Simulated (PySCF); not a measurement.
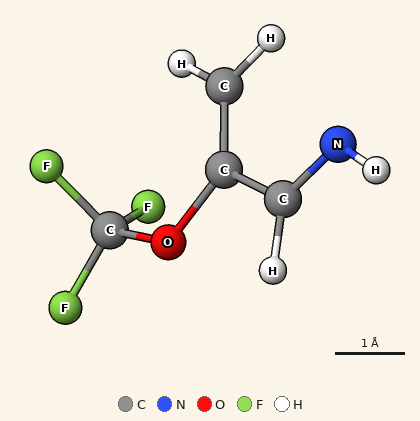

**Figure 1.** The input geometry (ball-and-stick view, seen at a tilt). Bond lengths as drawn: C–C 1.33 to 1.46 Å, C–F 1.33 to 1.34 Å, C–H 1.07 to 1.10 Å, C–N 1.26 Å, C–O 1.32 to 1.41 Å and H–N 1.02 Å.

# Excited-state calculation, with input and output: C₄H₄F₃NO

The run: excited-state calculation of C₄H₄F₃NO. Method and program: TDDFT revPBE/6-31G*, vertical, gas phase, core orbitals frozen in the response (PySCF 2.14.0).

The geometry comes from this level: GFN2-xTB. It belongs to a series of runs on one base structure; here: revPBE/6-31G*; 3 states.

Input file
```
{"job": {"kind": "uv", "xc": "revPBE", "basis": "6-31G*", "nstates": 3, "ntriplets": 0, "tda": false}, "charge": 0, "multiplicity": 1}
C     -0.186316    -1.119510     0.786917
C     -0.314533    -0.047604     0.016300
C     -1.602613     0.490278    -0.428033
N     -2.676869    -0.063686    -0.080000
O      0.736645     0.736205    -0.493553
C      1.986782     0.425034    -0.210086
F      2.791163     1.303628    -0.797536
F      2.361162    -0.791793    -0.639448
F      2.276470     0.449596     1.101617
H     -1.092333    -1.608375     1.095897
H      0.749867    -1.528311     1.120781
H     -1.508864     1.380409    -1.060260
H     -3.524949     0.374615    -0.430323
```

The first line tells a small driver script what to run in PySCF; the rest is the geometry in Å.

Machine: 1 CPU thread, shared host.

Run as:
```bash
OMP_NUM_THREADS=1 python <driver script> task.json out
```

The program's output
```
coarse grid: 12232 points
cycle   1  E = -583.9191283798  dE =  1.539e+00  |g| = 1.115e+00  |ddm| = 3.831e+00
cycle   2  E = -583.3825902452  dE =  5.365e-01  |g| = 2.069e+00  |ddm| = 2.247e+00
cycle   3  E = -584.1200229836  dE = -7.374e-01  |g| = 3.071e-01  |ddm| = 1.614e+00
cycle   4  E = -584.1394971551  dE = -1.947e-02  |g| = 1.340e-01  |ddm| = 3.942e-01
cycle   5  E = -584.1433215058  dE = -3.824e-03  |g| = 3.556e-02  |ddm| = 1.365e-01
cycle   6  E = -584.1435722964  dE = -2.508e-04  |g| = 1.221e-02  |ddm| = 4.091e-02
cycle   7  E = -584.1435955548  dE = -2.326e-05  |g| = 5.032e-03  |ddm| = 1.256e-02
cycle   8  E = -584.1436012674  dE = -5.713e-06  |g| = 1.889e-03  |ddm| = 6.371e-03
final grid: 123336 points
cycle   9  E = -584.0944552085  dE = -2.879e-05  |g| = 1.865e-02  |ddm| = 3.778e-02
cycle  10  E = -584.0942115845  dE =  2.436e-04  |g| = 3.823e-02  |ddm| = 4.469e-02
cycle  11  E = -584.0945133265  dE = -3.017e-04  |g| = 7.385e-03  |ddm| = 3.482e-02
cycle  12  E = -584.0945280358  dE = -1.471e-05  |g| = 1.074e-03  |ddm| = 7.965e-03
cycle  13  E = -584.0945282725  dE = -2.366e-07  |g| = 3.922e-04  |ddm| = 1.163e-03
cycle  14  E = -584.0945283042  dE = -3.171e-08  |g| = 1.554e-04  |ddm| = 4.284e-04
cycle  15  E = -584.0945283092  dE = -5.065e-09  |g| = 4.703e-05  |ddm| = 1.766e-04
cycle  16  E = -584.0945283097  dE = -4.711e-10  |g| = 1.532e-05  |ddm| = 5.321e-05
```

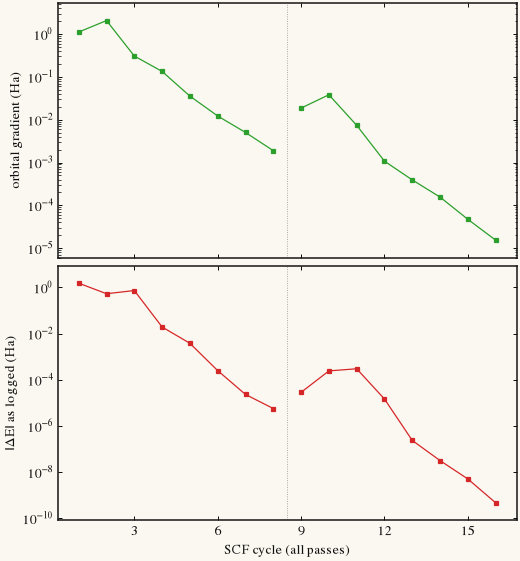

**Figure 2.** Convergence of the self-consistent field: orbital gradient and size of the energy change against the SCF cycle. The dotted line marks the change from a coarse to the final integration grid. The first 8 cycles use a coarse grid, the final grid takes over at cycle 9, and the field converges after 16 cycles in all.

```
converged SCF energy = -584.0945283097

Static polarisability (au): isotropic 52.185, principal 27.790 58.253 70.513

Singlet excitations
state   eV       nm        f      main configurations
  1   4.2352    292.7   0.00154   H-1->L 0.99
  2   5.0072    247.6   0.10012   H->L 0.90
  3   6.7238    184.4   0.13666   H-2->L 0.67, H-5->L 0.20
```

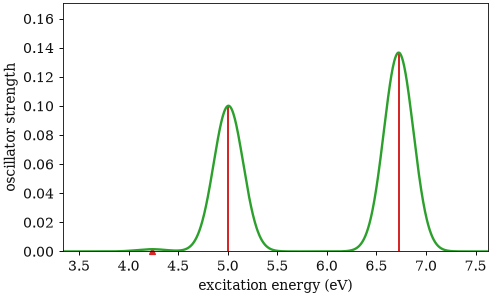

**Figure 3.** Computed excitations as sticks (degenerate states added up, dark ones marked on the axis), with a Gaussian envelope of 0.35 eV full width at half maximum, scaled to the tallest. Of the 3 states the lowest lies at 4.24 eV (f = 0.002); the strongest line is at 6.72 eV, or 184 nm (f = 0.137).

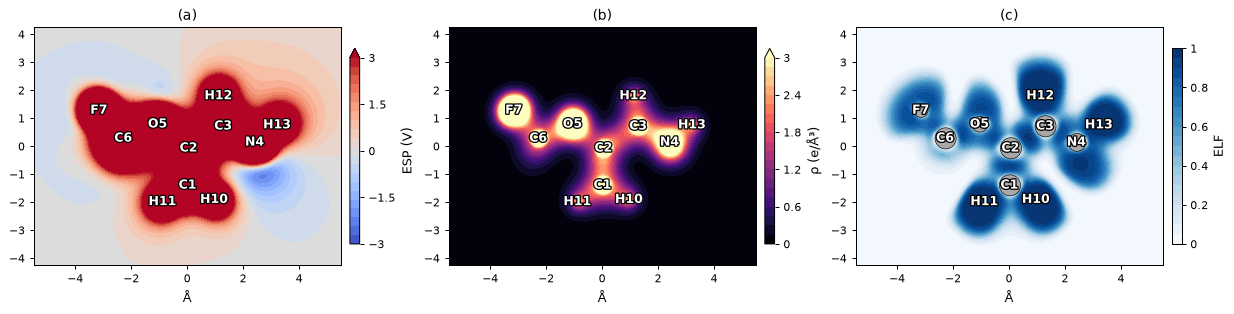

**Figure 4.** (a) electrostatic potential; (b) electron density; (c) electron localisation function on the plane of atoms C2, C3 and N4. Grey discs, where drawn, cover atomic cores. The plane passes through C, N, O, F and H nuclei. C–N (1.26 Å): ρ at the midpoint is about 2.9 e/Å³; the ELF peaks at about 0.90 between the atoms (a double or triple bond). C–C (1.33 Å): ρ at the midpoint is about 2.3 e/Å³; the ELF peaks at about 0.90 between the atoms; a multiple bond by its length, whose ELF region spreads away from the axis. C–F (1.33 Å): ρ is about 2.4 e/Å³ halfway; the ELF peaks at about 0.85 between the atoms, which marks a shared but strongly polarised pair. N–H (1.02 Å): ρ is about 2.8 e/Å³ halfway, with its minimum of 2.2 e/Å³ about 0.7 Å from N; the ELF climbs to about 1 towards the hydrogen, as it does in any bond to H (a covalent bond by its length).

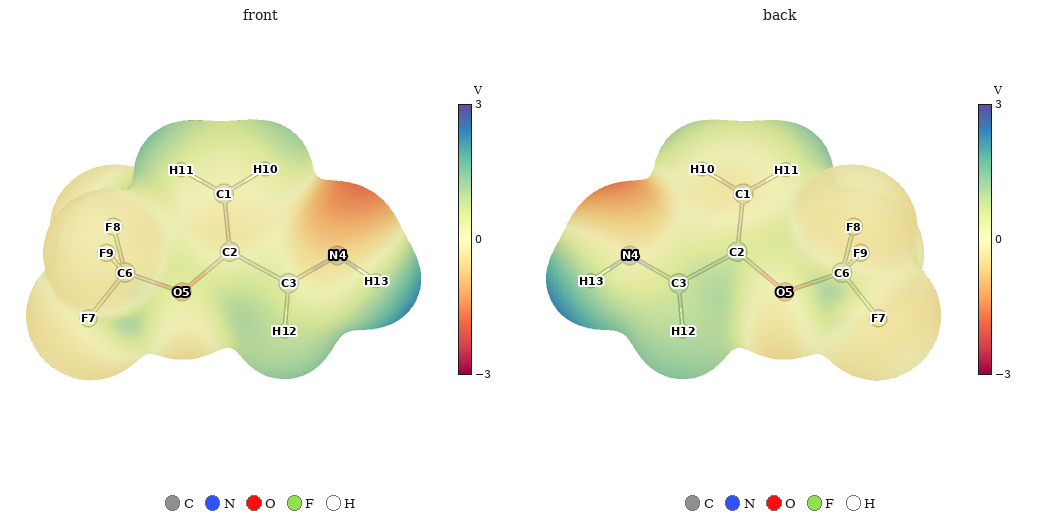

**Figure 5.** The molecular electrostatic potential painted on the density surface at 0.004 e/bohr³, seen at a tilt and from behind; red is negative and blue positive. A positive charge is drawn to the negative regions and a negative charge to the positive ones.

Summary

| quantity | value |
| --- | --- |
| outcome | converged |
| total energy | −584.094528 hartree |
| HOMO | −6.13 eV |
| LUMO | −2.29 eV |
| dipole moment | 1.58 D |
| mean polarisability | 52.19 a.u. |
| lowest excitation | 4.24 eV |
| wall time | 41 s |
| peak memory | 0.5 GiB |

Remarks

Settings chosen away from the usual ones: revPBE/6-31G*; 3 states.

Hardware used: one thread of Arm Neoverse N1. The machine was shared with other jobs.
